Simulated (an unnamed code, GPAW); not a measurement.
**How NaTaO2 (model structure) absorbs and reflects light**

Aim: the dielectric function of NaTaO2 (model structure), and the optical constants that follow from it. The structure is a model built here, which may or may not match a known phase. It was built so: All Li replaced by Na and V replaced by Ta in the R-3m structure of LiVO2. The cell is first relaxed with the unnamed code.

Calculated with GPAW 26.7.0; DFT, revPBE, plane-wave PAW (GPAW data sets), scalar-relativistic, RPA, optical limit.

### 1. The starting structure

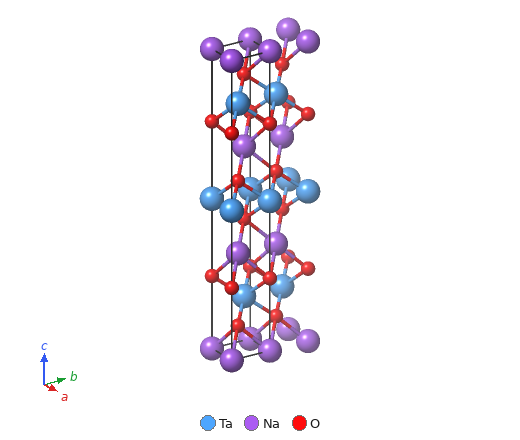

The starting structure, seen slightly off an axis (tantalum blue, sodium purple, oxygen red). 1×2×1 cells are drawn. This picture shows the conventional cell, with its axes. Bonds to atoms that aren't drawn are left out. Some periodic images of atoms are drawn too.

### 2. Relaxation

Spectra hang on bond lengths, so the cell is first brought to its minimum.

This step: DFT, revPBE, plane-wave PAW, default files, scalar-relativistic, relaxation (unnamed code).

Contents of input.yaml:

```yaml
crystal:
  lattice:
    - [1.5886819006, 0.9172259213, 5.5146872503]
    - [-1.5886819006, 0.9172259213, 5.5146872503]
    - [0.0, -1.8344518476, 5.5146872494]
  atoms:
    - { symbol: Ta, position: [0.5, 0.5, 0.5] }
    - { symbol: Na, position: [0.0, 0.0, 0.0] }
    - { symbol: O, position: [0.7582, 0.7582, 0.7582] }
    - { symbol: O, position: [0.2418, 0.2418, 0.2418] }
kpoints:
  mp_grid: { grid: [8, 8, 8] }
scf:
  occupations: { method: fermi_dirac, width: 0.05 }
hamiltonian:
  xc: revpbe
output:
  forces: true
  stress: true
relax:
  f_tol: 0.02
  max_steps: 50
  cell: {}
```

Launch:

```bash
dft run input.yaml --threads 1 --pin off --max-ram 4096MiB --backend cpu --events-out ev --progress --plain --runs-dir out
```

Numbers of over 12 decimals in the logs are rounded to 6 here.

Output:

```text
basis.fft_grid_basis auto: the FFT boxes are laid along the combinations [[1, 0, -1], [0, 1, -1], [0, 0, 1]] of the cell's own vectors, 3.177, 3.177 and 5.812 Å long. The dense box has 24×24×40 points. Along the cell's own vectors, as sized, it would have 40×40×40, 2.78 times as many. Of the 12 symmetry operations that the crystal satisfies within crystal.symmetry.tolerance (time reversal apart; of a slab, those that [...]
Engine: dft, aarch64-unknown-linux-gnu
Pseudopotentials: kind: paw
Pseudopotential: Ta, paw, valence charge 13, recommended cutoff 420 eV (normal), Ta.paw
Pseudopotential: Na, paw, valence charge 9, recommended cutoff 420 eV (normal), Na.paw
Pseudopotential: O, paw, valence charge 6, recommended cutoff 420 eV (normal), O.paw
Functional definition: revPBE
  parameter kappa = 1.245
  parameter beta = 0.066725
  exchange = pbe_x(kappa = kappa, mu = beta*pi^2/3)
  correlation = pbe_c(beta = beta)
Crystal: 4 atoms, lattice volume = 48.215 Å³
Basis set: ecut = 420 eV, 943 PW (Γ), FFT grids on a1−a3, a2−a3, a3, exchange–correlation on 48×48×80 points (8 copies of the dense FFT grid, shifted against one another)
Bands: 21, of which v1, the nominal top of the filled ones, is band 17 counted from 1 (16 counted from 0)
Symmetry: 12 space group operations
Space group: R-3m (ITA 166), of the structure as read, at distance tolerance 3.6e-5 Å
k-points: 65 of 512
Non-local potential: Ta, projectors of the file, l = 0: 3, l = 1: 2, l = 2: 2, l = 3: 1
Non-local potential: Na, projectors of the file, l = 0: 3, l = 1: 2, l = 2: 1
Non-local potential: O, projectors of the file, l = 0: 2, l = 1: 2, l = 2: 1
PAW form: soft (Blöchl's): semilocal exchange-correlation on the pseudo side does not see the compensation charge
PAW frozen core: Ta, regenerated for the run's functional, and the local potential with it (the file was generated under x = pbe(κ = 0.804, μ = 0.219515), c = pbe(β = 0.066725))
PAW frozen core: Na, regenerated for the run's functional, and the local potential with it (the file was generated under x = pbe(κ = 0.804, μ = 0.219515), c = pbe(β = 0.066725))
PAW frozen core: O, regenerated for the run's functional, and the local potential with it (the file was generated under x = pbe(κ = 0.804, μ = 0.219515), c = pbe(β = 0.066725))
PAW one-centre angular grid: Ta, 590 points (default); XC on 64 Gauss nodes
PAW one-centre angular grid: Na, 110 points (default); XC on 64 Gauss nodes
PAW one-centre angular grid: O, 110 points (default); XC on 64 Gauss nodes
Initial density: superposition of atomic densities (neutral atoms: chi_scale 0, normalization atom), corrected by the library's trained network
Initial wavefunctions: pseudopotential atomic-orbital guess
Functional: x = revpbe(κ = 1.245, μ = 0.219515), c = pbe(β = 0.066725)
SCF iter   1: F=—  HF=-12569.263447 eV  |F-HF|=—  |Δ(HF+E_count)|=         —  Δρ=8.21e-3  dr2=4.11e-2  ethr=1.77e-3  ⟨swp⟩=5.8  Hψ=6419  notcnv=0
preconditioner: auto → LDOS  [metal: Δε(μ)=0.015 eV  Ē_g=14.971 eV  σ=0.050 eV  W_gap=0.07  n_scr=16 (ndim 8)  ℏωp=26.2 eV  f_vac=0.016  D(μ)=2.65/eV (n_scr^D=28)  β→1.0]
SCF iter   2: F=—  HF=-12569.256031 eV  |F-HF|=—  |Δ(HF+E_count)|=   7.42e-3  Δρ=3.76e-3  dr2=5.86e-3  ethr=1.21e-4  ⟨swp⟩=3.0  Hψ=3025  notcnv=0
SCF iter   3: F=—  HF=-12569.255319 eV  |F-HF|=—  |Δ(HF+E_count)|=   7.12e-4  Δρ=1.44e-3  dr2=1.30e-3  ethr=1.72e-5  ⟨swp⟩=2.4  Hψ=2295  notcnv=0
SCF iter   4: F=—  HF=-12569.255028 eV  |F-HF|=—  |Δ(HF+E_count)|=   2.92e-4  Δρ=4.10e-4  dr2=6.45e-5  ethr=3.84e-6  ⟨swp⟩=2.0  Hψ=2151  notcnv=0
SCF iter   5: F=—  HF=-12569.254987 eV  |F-HF|=—  |Δ(HF+E_count)|=   4.09e-5  Δρ=1.08e-4  dr2=3.24e-6  ethr=1.90e-7  ⟨swp⟩=2.0  Hψ=2416  notcnv=0
SCF iter   6: F=—  HF=-12569.254988 eV  |F-HF|=—  |Δ(HF+E_count)|=   8.61e-7  Δρ=2.25e-5  dr2=1.43e-7  ethr=9.53e-9  ⟨swp⟩=2.0  Hψ=2418  notcnv=0
SCF iter   7: F=-12569.254988 eV  HF=-12569.254988 eV  |F-HF|=1.15e-9  |Δ(HF+E_count)|=   1.39e-7  Δρ=6.95e-6  dr2=1.73e-8  ethr=2.94e-10  ⟨swp⟩=4.1  Hψ=4797  notcnv=0
SCF 1 converged in 7 iterations: F = -12569.254988 eV  dr2 = 1.73e-8
  greatest PAW one-centre occupation: 0.999 electrons in one spin orbital (limit 2), on the Na atom at site 1 (counted from 0), in its partial waves of l = 0
relax step   1: F+E_penalty+E_count = -12569.25498778 eV  Δ(F+E_penalty+E_count) = +0.000e0 eV  max|allowed force component| = 1.586e-1 eV/Å  Δτ_max = 0.0000 Å  P = -6.808 GPa  Ω = 48.215 Å³  (7 SCF iters, dr2 threshold 1.00e-7 eV, accepted)
Crystal: 4 atoms, lattice volume = 46.250 Å³
Basis set: ecut = 420 eV, 889 PW (Γ), FFT grids on a1−a3, a2−a3, a3, exchange–correlation on 48×48×80 points (8 copies of the dense FFT grid, shifted against one another)
Initial density: handed on by an earlier stage of this run
Initial wavefunctions: those handed on with the density
iter 1 solved again at ethr=1.67e-4 eV; its pass at ethr=3.10e-3 eV (dr2=5.67e-2 eV) is discarded
SCF iter   1: F=—  HF=-12569.594252 eV  |F-HF|=—  |Δ(HF+E_count)|=         —  Δρ=1.04e-2  dr2=5.67e-2  ethr=1.67e-4  ⟨swp⟩=1.0  Hψ=8588  notcnv=0
preconditioner: auto → LDOS  [metal: Δε(μ)=0.010 eV  Ē_g=15.471 eV  σ=0.050 eV  W_gap=0.05  n_scr=16 (ndim 8)  ℏωp=26.7 eV  f_vac=0.027  D(μ)=2.43/eV (n_scr^D=28)  β→1.0]
SCF iter   2: F=—  HF=-12569.582138 eV  |F-HF|=—  |Δ(HF+E_count)|=   1.21e-2  Δρ=6.66e-3  dr2=1.38e-2  ethr=1.67e-4  ⟨swp⟩=2.0  Hψ=2565  notcnv=0
SCF iter   3: F=—  HF=-12569.580067 eV  |F-HF|=—  |Δ(HF+E_count)|=   2.07e-3  Δρ=1.13e-3  dr2=1.17e-3  ethr=4.05e-5  ⟨swp⟩=2.0  Hψ=2081  notcnv=0
SCF iter   4: F=—  HF=-12569.580006 eV  |F-HF|=—  |Δ(HF+E_count)|=   6.12e-5  Δρ=4.76e-4  dr2=1.49e-4  ethr=3.43e-6  ⟨swp⟩=2.0  Hψ=1795  notcnv=0
SCF iter   5: F=—  HF=-12569.579913 eV  |F-HF|=—  |Δ(HF+E_count)|=   9.31e-5  Δρ=1.78e-4  dr2=9.64e-6  ethr=4.37e-7  ⟨swp⟩=2.0  Hψ=2248  notcnv=0
SCF iter   6: F=—  HF=-12569.579909 eV  |F-HF|=—  |Δ(HF+E_count)|=   4.17e-6  Δρ=4.39e-5  dr2=4.91e-7  ethr=2.83e-8  ⟨swp⟩=2.1  Hψ=2385  notcnv=0
SCF iter   7: F=-12569.579909 eV  HF=-12569.579909 eV  |F-HF|=4.12e-9  |Δ(HF+E_count)|=   2.23e-7  Δρ=1.20e-5  dr2=3.97e-8  ethr=1.18e-9  ⟨swp⟩=4.0  Hψ=4349  notcnv=0
SCF 2 converged in 7 iterations: F = -12569.579909 eV  dr2 = 3.97e-8
relax step   2: F+E_penalty+E_count = -12569.57990911 eV  Δ(F+E_penalty+E_count) = -3.249e-1 eV  max|allowed force component| = 4.165e-1 eV/Å  Δτ_max = 0.0042 Å  P = -0.518 GPa  Ω = 46.250 Å³  energy of the carried Pulay correction = +5.944e-3 eV  (7 SCF iters, dr2 threshold 4.00e-7 eV, accepted)
Crystal: 4 atoms, lattice volume = 44.940 Å³
Basis set: ecut = 420 eV, 873 PW (Γ), FFT grids on a1−a3, a2−a3, a3, exchange–correlation on 48×48×80 points (8 copies of the dense FFT grid, shifted against one another)
iter 1 solved again at ethr=1.68e-4 eV; its pass at ethr=3.10e-3 eV (dr2=5.70e-2 eV) is discarded
SCF iter   1: F=—  HF=-12569.679884 eV  |F-HF|=—  |Δ(HF+E_count)|=         —  Δρ=1.16e-2  dr2=5.70e-2  ethr=1.68e-4  ⟨swp⟩=1.0  Hψ=8402  notcnv=0
preconditioner: auto → LDOS  [metal: Δε(μ)=0.038 eV  Ē_g=15.410 eV  σ=0.050 eV  W_gap=0.19  n_scr=16 (ndim 8)  ℏωp=27.1 eV  f_vac=0.027  D(μ)=2.06/eV (n_scr^D=22)  β→1.0]
SCF iter   2: F=—  HF=-12569.669112 eV  |F-HF|=—  |Δ(HF+E_count)|=   1.08e-2  Δρ=4.65e-3  dr2=1.08e-2  ethr=1.68e-4  ⟨swp⟩=2.8  Hψ=2625  notcnv=0
SCF iter   3: F=—  HF=-12569.667403 eV  |F-HF|=—  |Δ(HF+E_count)|=   1.71e-3  Δρ=1.64e-3  dr2=1.71e-3  ethr=3.19e-5  ⟨swp⟩=2.0  Hψ=2529  notcnv=0
SCF iter   4: F=—  HF=-12569.667055 eV  |F-HF|=—  |Δ(HF+E_count)|=   3.48e-4  Δρ=1.02e-3  dr2=5.09e-4  ethr=5.02e-6  ⟨swp⟩=2.3  Hψ=1911  notcnv=0
SCF iter   5: F=—  HF=-12569.666955 eV  |F-HF|=—  |Δ(HF+E_count)|=   1.00e-4  Δρ=1.99e-4  dr2=3.22e-5  ethr=1.50e-6  ⟨swp⟩=2.2  Hψ=1746  notcnv=0
SCF iter   6: F=—  HF=-12569.666965 eV  |F-HF|=—  |Δ(HF+E_count)|=   9.90e-6  Δρ=3.88e-5  dr2=5.48e-7  ethr=9.47e-8  ⟨swp⟩=2.2  Hψ=1865  notcnv=0
SCF iter   7: F=-12569.666965 eV  HF=-12569.666965 eV  |F-HF|=2.04e-8  |Δ(HF+E_count)|=   1.66e-7  Δρ=1.29e-5  dr2=3.84e-8  ethr=1.18e-9  ⟨swp⟩=4.2  Hψ=4567  notcnv=0
SCF 3 converged in 7 iterations: F = -12569.666965 eV  dr2 = 3.84e-8
relax step   3: F+E_penalty+E_count = -12569.66696522 eV  Δ(F+E_penalty+E_count) = -8.706e-2 eV  max|allowed force component| = 3.915e-1 eV/Å  Δτ_max = 0.0415 Å  P = +0.942 GPa  Ω = 44.940 Å³  energy of the carried Pulay correction = +1.005e-2 eV  (7 SCF iters, dr2 threshold 4.00e-7 eV, accepted)
[...]
relax step   4: F+E_penalty+E_count = -12569.67941650 eV  Δ(F+E_penalty+E_count) = -1.245e-2 eV  max|allowed force component| = 7.308e-2 eV/Å  Δτ_max = 0.0221 Å  P = -0.011 GPa  Ω = 45.645 Å³  energy of the carried Pulay correction = +7.826e-3 eV  (6 SCF iters, dr2 threshold 4.00e-7 eV, accepted)
[...]
relax step   5: F+E_penalty+E_count = -12569.68193758 eV  Δ(F+E_penalty+E_count) = -2.521e-3 eV  max|allowed force component| = 1.472e-2 eV/Å  Δτ_max = 0.0025 Å  P = -0.026 GPa  Ω = 45.578 Å³  energy of the carried Pulay correction = +8.035e-3 eV  (5 SCF iters, dr2 threshold 4.00e-7 eV, accepted)
[...]
relax step   6: F+E_penalty+E_count = -12569.68193267 eV  Δ(F+E_penalty+E_count) = +4.912e-6 eV  max|allowed force component| = 3.879e-4 eV/Å  Δτ_max = 0.0010 Å  P = +0.013 GPa  Ω = 45.586 Å³  energy of the carried Pulay correction = +8.009e-3 eV  (3 SCF iters, dr2 threshold 8.17e-9 eV, accepted)
[...]
relax step   7: F+E_penalty+E_count = -12569.69252748 eV  Δ(F+E_penalty+E_count) = -1.059e-2 eV  max|allowed force component| = 1.190e-3 eV/Å  Δτ_max = 0.0000 Å  P = +0.242 GPa  Ω = 45.586 Å³  stress off target by 1.19e0 GPa  SCF on the basis re-selected at this cell (its energy is not comparable with the rows above)  (7 SCF iters)
[...]
relax step   8: F+E_penalty+E_count = -12569.69325039 eV  Δ(F+E_penalty+E_count) = -7.229e-4 eV  max|allowed force component| = 1.043e-4 eV/Å  Δτ_max = 0.0032 Å  P = +0.038 GPa  Ω = 45.697 Å³  energy of the carried Pulay correction = -3.388e-4 eV  (4 SCF iters, dr2 threshold 4.00e-7 eV, accepted)
[...]
relax step   9: F+E_penalty+E_count = -12569.69320732 eV  Δ(F+E_penalty+E_count) = +4.307e-5 eV  max|allowed force component| = 1.305e-4 eV/Å  Δτ_max = 0.0003 Å  P = -0.004 GPa  Ω = 45.713 Å³  energy of the carried Pulay correction = -3.869e-4 eV  (3 SCF iters, dr2 threshold 2.07e-8 eV, accepted)
iter 1 solved again at ethr=1.93e-8 eV; its pass at ethr=3.10e-3 eV (dr2=6.58e-6 eV) is discarded
SCF iter   1: F=—  HF=-12569.693329 eV  |F-HF|=—  |Δ(HF+E_count)|=         —  Δρ=2.03e-4  dr2=5.13e-7  ethr=1.93e-8  ⟨swp⟩=3.7  Hψ=10288  notcnv=0
preconditioner: auto → LDOS  [metal: Δε(μ)=0.039 eV  Ē_g=15.510 eV  σ=0.050 eV  W_gap=0.19  n_scr=16 (ndim 8)  ℏωp=26.9 eV  f_vac=0.038  D(μ)=2.03/eV (n_scr^D=22)  β→1.0]
SCF iter   2: F=—  HF=-12569.693567 eV  |F-HF|=—  |Δ(HF+E_count)|=   2.38e-4  Δρ=1.81e-5  dr2=1.13e-7  ethr=1.51e-9  ⟨swp⟩=2.0  Hψ=2411  notcnv=0
SCF iter   3: F=—  HF=-12569.693567 eV  |F-HF|=—  |Δ(HF+E_count)|=   4.06e-8  Δρ=4.95e-6  dr2=5.46e-9  ethr=3.33e-10  ⟨swp⟩=2.0  Hψ=1993  notcnv=0
SCF iter   4: F=—  HF=-12569.693567 eV  |F-HF|=—  |Δ(HF+E_count)|=   2.14e-8  Δρ=8.31e-7  dr2=2.83e-10  ethr=1.60e-11  ⟨swp⟩=2.0  Hψ=2409  notcnv=0
SCF iter   5: F=—  HF=-12569.693567 eV  |F-HF|=—  |Δ(HF+E_count)|=  4.47e-10  Δρ=3.58e-7  dr2=6.80e-11  ethr=1.00e-12  ⟨swp⟩=4.3  Hψ=4911  notcnv=0
SCF iter   6: F=-12569.693567 eV  HF=-12569.693567 eV  |F-HF|=1.82e-12  |Δ(HF+E_count)|=  2.91e-11  Δρ=1.13e-7  dr2=7.78e-12  ethr=1.00e-12  ⟨swp⟩=4.1  Hψ=4439  notcnv=0
SCF 10 converged in 6 iterations: F = -12569.693567 eV  dr2 = 7.78e-12
relax step  10: F+E_penalty+E_count = -12569.69356676 eV  Δ(F+E_penalty+E_count) = -3.594e-4 eV  max|allowed force component| = 3.004e-4 eV/Å  Δτ_max = 0.0000 Å  P = +0.012 GPa  Ω = 45.713 Å³  stress off target by 4.50e-2 GPa  SCF on the basis re-selected at this cell (its energy is not comparable with the rows above)  (6 SCF iters)
basis re-selected at this cell: Δ(F+E_penalty+E_count) = -3.594e-4 eV, ΔP = +0.016 GPa vs the last step (what re-selecting the basis moved, of the pressure what is left beyond the Pulay correction that the steps carried, after the strain that the cell walked since its last selection, with what the two solves' SCF thresholds leave and, on support functions, any second-order correction that the steps lacked; it is no m [...]
SCF converged after 6 iterations
Free energy (F): -12569.693567 eV
Harris-Foulkes:  -12569.693567 eV  (|F-HF|=1.82e-12)
Internal energy: -12569.677956 eV  (E = F + TS)
E sigma→0 (E₀):  -12569.685761 eV
Entropy (-TS):   -0.015611 eV (-3.903 meV/atom)
Fermi energy:    13.339264 eV
--- Per-component energies (eV) ---
  E_band       = -298.620930
  E_kinetic    = 840.266583
  E_local      = -2308.543462  (includes V_loc(G=0)·N_el)
  E_nonlocal   = 223.445267
  E_hartree    = 806.355746
  E_xc         = -407.559311
  E_vxc        = -444.810274  (∫ρ·V_xc dr)
  E_paw        = -8987.886899  (= ΣΔE_a)
  E_vpaw       = -221.695503  (= ΣTr[D̂ρ^β])
  E_aug_tail   = 0.005032  (compensation charges beyond the density's cutoff)
  E_ewald      = -2735.692657
  E_core_change = -0.068255  (= ΣΔE_core)
  E_smearing   = -0.015611  (= −TS)
  E_closure    = -0.000000  (closes the sum)
  Σ components = -12569.693567   (vs F -12569.693567, Δ=0.00e0)
--- Forces (eV/Å), atoms counted from 1 ---
  atom   1  Ta     0.00000000     0.00000000     0.00000000
  atom   2  Na     0.00000000     0.00000000    -0.00000000
  atom   3  O      0.00000000    -0.00000000     0.00030043
  atom   4  O      0.00000000     0.00000000    -0.00030043
  max |Σ_I F_I| component: 5.42e-20 eV/Å
--- Stress (GPa, compression-positive) ---
       -0.004533       0.000000       0.000000
        0.000000      -0.004533      -0.000000
        0.000000      -0.000000       0.044987
  P = ⅓ Tr σ = 0.0120 GPa (0.120 kbar)
--- Relaxed structure (8 steps of the walk, 8 accepted, 2 SCFs on fresh bases) ---
  F+E_penalty+E_count = -12569.69356676 eV   max|allowed force component| = 3.004e-4 eV/Å   (the final SCF, on the basis selected at the relaxed cell)
  cell:  # Å, volume = 45.7129 Å³
    - [1.476068, 0.852208, 6.056691]
    - [-1.476068, 0.852208, 6.056691]
    - [0, -1.704416, 6.056691]
  atoms:
    - { symbol: Ta, position: [0.5, 0.5, 0.5] }
    - { symbol: Na, position: [0, 0, 0] }
    - { symbol: O, position: [0.756892, 0.756892, 0.756892] }
    - { symbol: O, position: [0.243108, 0.243108, 0.243108] }
```

It took 29 s on 1 thread of Arm Neoverse V2, shared host; peak memory 0.36 GiB.

Relaxation path:

| step | energy less that of the first step (eV) | largest force component (eV/Å) | pressure (GPa) | volume (Å³) |
| --- | --- | --- | --- | --- |
| 1 | 0.0000 | 0.1586 | -6.81 | 48.22 |
| 2 | -0.3249 | 0.4165 | -0.52 | 46.25 |
| 3 | -0.4120 | 0.3915 | 0.94 | 44.94 |
| 4 | -0.4244 | 0.0731 | -0.01 | 45.64 |
| 5 | -0.4269 | 0.0147 | -0.03 | 45.58 |
| 6 | -0.4269 | 0.0004 | 0.01 | 45.59 |
| 7* | -0.4375 | 0.0012 | 0.24 | 45.59 |
| 8 | -0.4383 | 0.0001 | 0.04 | 45.70 |
| 9 | -0.4382 | 0.0001 | 0.00 | 45.71 |
| 10* | -0.4386 | 0.0003 | 0.01 | 45.71 |

Relaxation steps marked * repeat the geometry before them on a plane-wave basis chosen anew for their cell, so energy and pressure can jump there.

The run keeps the 12 symmetry operations that it works with, so distortions that break them were not tested.

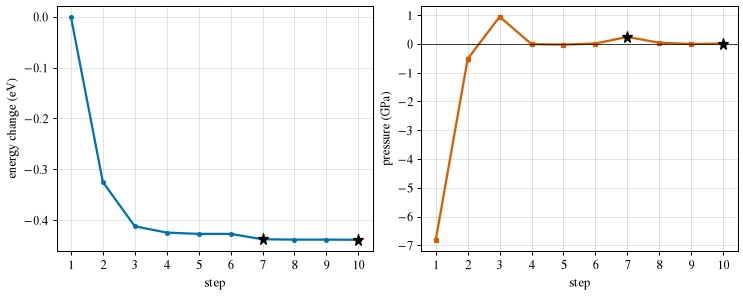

Energy and pressure along the relaxation. Stars mark steps on a basis chosen anew.

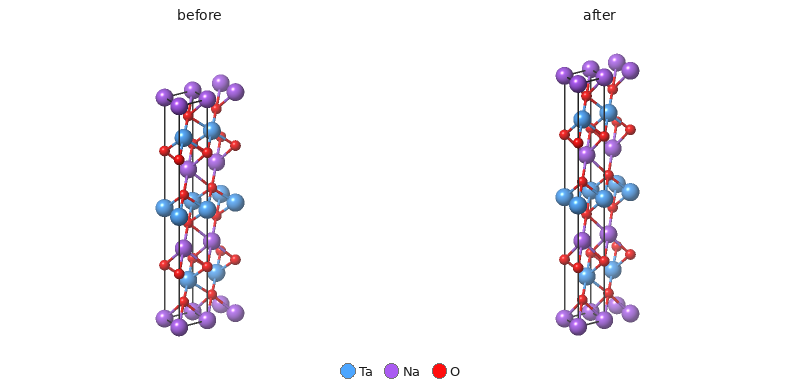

The structure before and after the relaxation, drawn at the same scale. Bonds to atoms that aren't drawn are left out.

| conventional cell, symmetrised | before | after | change |
| --- | --- | --- | --- |
| a (Å) | 3.177 | 2.952 | -7.1 % |
| b (Å) | 3.177 | 2.952 | -7.1 % |
| c (Å) | 16.544 | 18.170 | +9.8 % |
| volume (Å³/atom) | 12.05 | 11.43 | -5.2 % |

The atoms that moved most (Å, as changes of fractional coordinates times the final cell):

| atom | dx | dy | dz | length |
| --- | --- | --- | --- | --- |
| O4 | 0.000 | 0.000 | 0.024 | 0.024 |
| O3 | 0.000 | 0.000 | -0.024 | 0.024 |

The relaxed structure:

```
Ta Na O
1.0
     1.47607    0.85221    6.05669
    -1.47607    0.85221    6.05669
     0.00000   -1.70442    6.05669
Ta Na O
1 1 2
Direct
  0.50000 0.50000 0.50000
  0.00000 0.00000 0.00000
  0.75689 0.75689 0.75689
  0.24311 0.24311 0.24311
```

The relaxation ends with a largest force component of 3.0e-4 eV/Å and a pressure of 0.01 GPa.

(Part 1 of 3 ends here.)

[Machine, clock and banner lines and Python warnings are left out of the logs.]

[Logs are printed without paths, hosts, clocks, repeated set-up lines and the standing remarks that a program may print on its own settings, such as how far it seeks lower states.]

[Hosts, paths, dates, database ids (printed as entryN), source tags and the programs' standing remarks are cut or masked in the printed files.]
